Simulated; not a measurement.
## Electronic structure of C5H8AlN in real space

```xyz
15

C    -1.6727   -2.8762    2.0354
C    -1.4224   -1.6187    2.4311
C    -0.5366   -0.6368    1.7391
C    -3.4659    0.8267    0.4988
C    -0.4429    1.8056   -0.4848
Al   -1.5420    0.6305    0.6278
N     0.2220    2.5043   -1.1428
H    -2.3651   -3.5181    2.5867
H    -1.1843   -3.3081    1.1537
H    -1.9414   -1.2485    3.3277
H     0.1836   -1.1430    1.0673
H     0.0771   -0.0596    2.4571
H    -3.7868    1.8277    0.8373
H    -3.8049    0.7403   -0.5483
H    -4.0122    0.0774    1.0933
```

Geometry: r2SCAN-D4/def2-SVP.

Theory: isolated molecule in a Gaussian basis; Kohn-Sham density functional theory, functional PBE0.

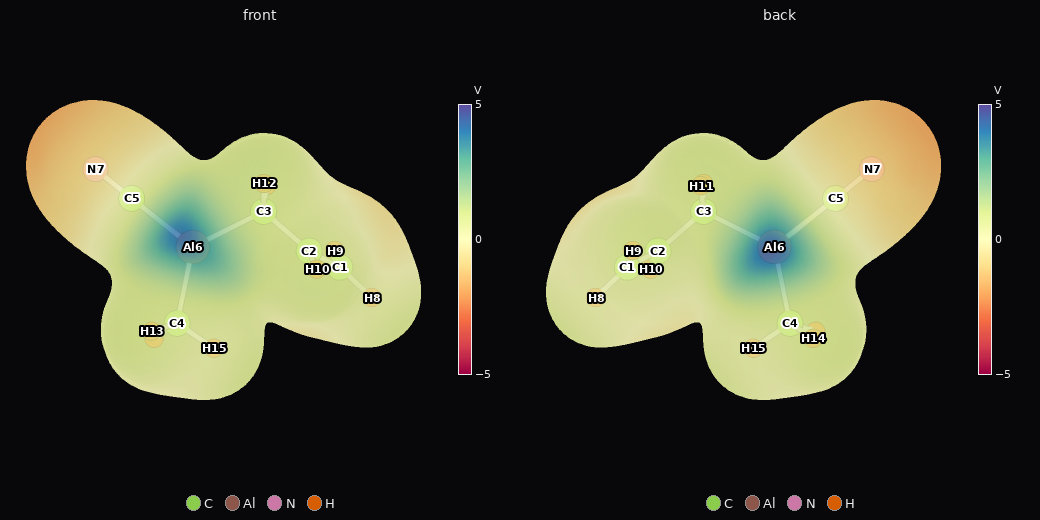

Figure 1. The molecular electrostatic potential painted on the density surface at 0.002 e/bohr³, seen from the front and from behind; the colour scale runs from red (negative) to blue (positive).

Where is the surface potential most negative and most positive?

Answer. The most negative region (about −1.8 V, or −42 kcal/mol for a unit charge) lies over N7, the most positive (about +4.1 V, or +95 kcal/mol for a unit charge) over Al6. N7 is a likely acceptor of a hydrogen bond.

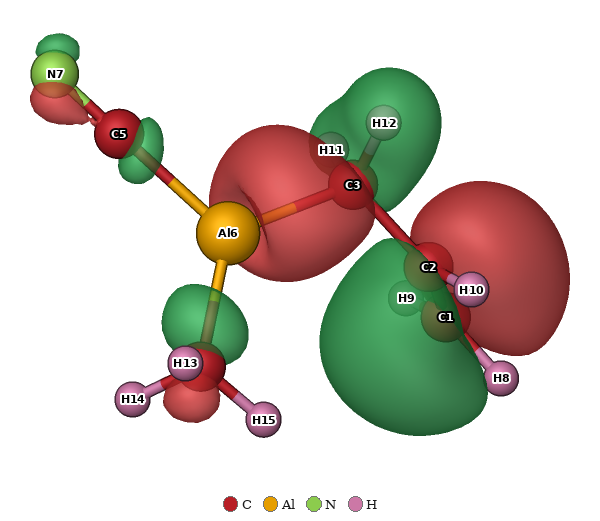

Figure 2. The HOMO at ±0.08 Å⁻³ᐟ² (green and red are the two phases), seen at a tilt.

Where does this orbital lie, and at what energy?

Answer. It lies mainly on C1 (about 35 %), C2 (about 25 %), C3 (about 15 %) and Al6 (about 10 %). Its energy is −7.11 eV.

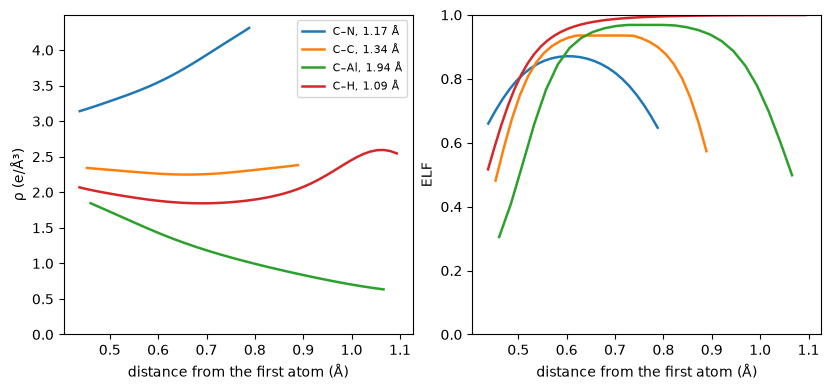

Figure 3. Total electron density and ELF along straight lines between neighbouring atoms. The curves leave out the atomic cores.

What can be read from the curves?

Answer. C–N (1.17 Å): ρ at the midpoint is about 3.5 e/Å³; the ELF peaks at about 0.85 between the atoms: a multiple bond.
C–C (1.34 Å): ρ is about 2.2 e/Å³ halfway; the ELF peaks at about 0.95 between the atoms (a multiple bond).
C–Al (1.94 Å): ρ is about 0.74 e/Å³ halfway; the ELF peaks at about 0.95 in the valence shell of C, 0.7 Å from its nucleus, and is about 0.85 at the midpoint.
C–H (1.09 Å): ρ is about 1.9 e/Å³ halfway; the ELF climbs to about 1 towards the hydrogen, as it does in any bond to H (a covalent bond by its length).

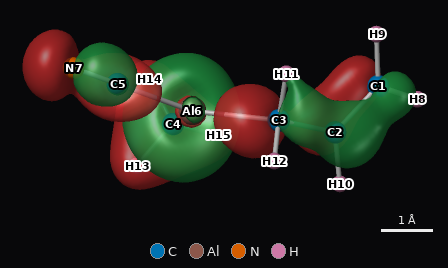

Figure 4. The HOMO−1 at ±0.1 Å⁻³ᐟ² (green and red are the two phases), seen from one side.

Where does this orbital lie, and at what energy?

Answer. By Hirshfeld shares it lies mainly on C4 (about 40 %), Al6 (about 15 %), N7 (about 10 %), C2 (about 5 %), C3 (about 5 %) and C5 (about 5 %). Its energy is −8.92 eV.

Time and hardware: the run behind this (15 atoms in its input) took 20 s on 2 threads of AMD EPYC (Zen 3). Command: `dft run input.yaml --threads 2 --pin off --max-ram 5220MiB --events-out events.jsonl --progress --plain --runs-dir runs`. The host was shared, and the program was a development build.
